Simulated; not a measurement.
```cif
data_structure
_symmetry_space_group_name_H-M 'P 1'
_symmetry_Int_Tables_number 1
_cell_length_a 8.3260
_cell_length_b 4.3768
_cell_length_c 13.1680
_cell_angle_alpha 89.870
_cell_angle_beta 90.450
_cell_angle_gamma 90.016
_cell_volume 479.85
loop_
_atom_site_label
_atom_site_type_symbol
_atom_site_fract_x
_atom_site_fract_y
_atom_site_fract_z
_atom_site_occupancy
Cs1 Cs 0.24926 0.00548 0.68527 1
Cs2 Cs 0.00649 0.50171 0.31291 1
P1 P 0.00129 0.00268 0.88493 1
P2 P 0.25371 0.50297 0.11329 1
Pb1 Pb 0.23985 0.50301 0.91184 1
Pb2 Pb 0.99119 0.00366 0.08635 1
Cs3 Cs 0.74927 0.00326 0.68526 1
Cs4 Cs 0.50654 0.50092 0.31296 1
P3 P 0.50129 0.00264 0.88494 1
P4 P 0.75372 0.50309 0.11327 1
Pb3 Pb 0.73986 0.50278 0.91183 1
Pb4 Pb 0.49110 0.00353 0.08636 1
```

Space group P1; a cell that goes back to a database of computed crystals (as listed there, or changed since), not necessarily the ambient phase; started from the AlClO-59 prototype, which need not be the ambient phase; changed on purpose from its base cell (shaken).

Method: DFT, PBEsol, plane waves, PAW.

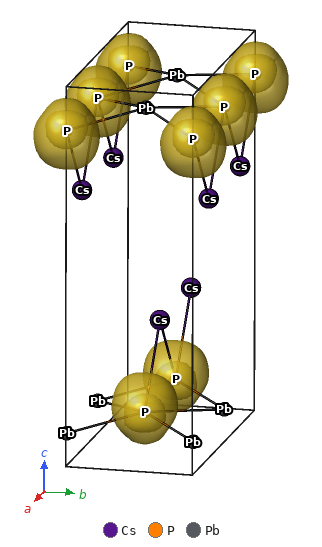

CsPPb. Isosurface of the ELF at 0.75 (yellow), seen slightly off an axis. Only the valence region is drawn (cores and ρ < 0.01 e/Å³ removed). Sticks mark near contacts.

In a PAW calculation such maps are meaningful between the atoms, not at the nuclei.

### Describe the localisation domains.

The ELF exceeds this value in four regions wrapped around P (the valence shell of each), counted in one cell of 12 atoms. Regions shared between cells count once. Along the contacts the grid gives the following. P–Pb (2.65 Å): the ELF peaks at about 0.85 in the valence shell of P, 0.8 Å from its nucleus, and is about 0.45 at the midpoint. Cs–P (3.35 Å): the ELF peaks at about 0.90 in the valence shell of P, 0.9 Å from its nucleus, and drops to about 0.15 between the two atoms: no localised pair shows between them.

Run time: the PBEsol relaxation behind this (12 atoms in its input) took 51 s on one NVIDIA H100 GPU, with 2 threads of AMD EPYC 7R13 (Zen 3). The host was shared, so the time is rough. The program was a development build.
